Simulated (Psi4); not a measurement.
## CH5NOSi (SMILES CO[Si]N): methods side by side

The species is CH5NOSi (9 atoms), meant as a singlet with charge 0. As SMILES, `CO[Si]N`. Geometry: optimised at PBE0/def2-TZVP. This is one conformer, not always the lowest.

```xyz
9

C    -0.0722    0.4700   -1.6339
O     0.1710    0.2423   -0.2661
Si   -0.6242   -0.9285    0.6018
N     0.1396   -0.6483    2.1002
H    -0.4130    1.4984   -1.7793
H    -0.8345   -0.2089   -2.0364
H     0.8522    0.3269   -2.1996
H    -0.0800   -1.1844    2.9233
H     0.8458    0.0555    2.2596
```

Quantity: the dipole moment, in D. The values are calculated.

```tsv
level	kind	program	value (D)	CPU time
PBE-D4/def2-TZVPP (density fitting)	GGA	Psi4	0.96	64 s
r2SCAN-D4/def2-TZVPP (density fitting)	meta-GGA	Psi4	1.01	3.7 min
B3LYP-D4/def2-TZVPP (density fitting)	global hybrid	Psi4	0.77	71 s
PBE0-D4/def2-TZVPP (density fitting)	global hybrid	Psi4	0.88	60 s
wB97M-V/def2-TZVPP (density fitting)	range-separated hybrid	Psi4	0.71	4 min
```

The values span 0.71 to 1.01 D. Magnitudes only. CPU times are rough (shared hosts).

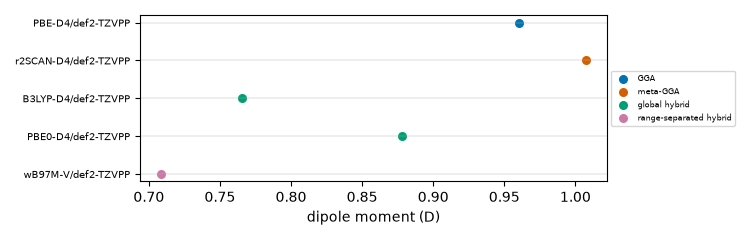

The values of the table, level by level.

Hardware for the timed runs behind this: 2 threads of Intel Xeon Platinum 8259CL (Skylake/Cascade Lake). The machines were shared with other jobs.
